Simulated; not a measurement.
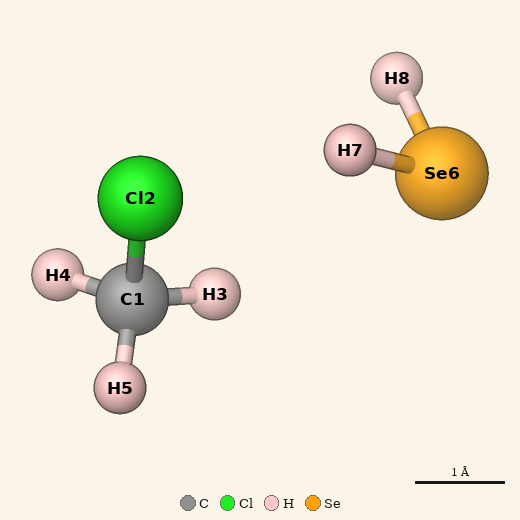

Simulated data, not a measurement (program: the program).

Orthographic view. Atoms fade into the background with distance from the viewer. Geometry: a pair of rigid molecules at a changed separation.

List the bonded neighbours of every atom.

C1: Cl2, H3, H4, H5
Cl2: C1
H3: C1
H4: C1
H5: C1
Se6: H7, H8
H7: Se6
H8: Se6

The PBE-D4/def2-TZVPPD run behind this (8 atoms in its input) took 1.9 s of wall time on 4 threads of Arm Neoverse V1. The host was shared, so the time is rough. The program was a development build.
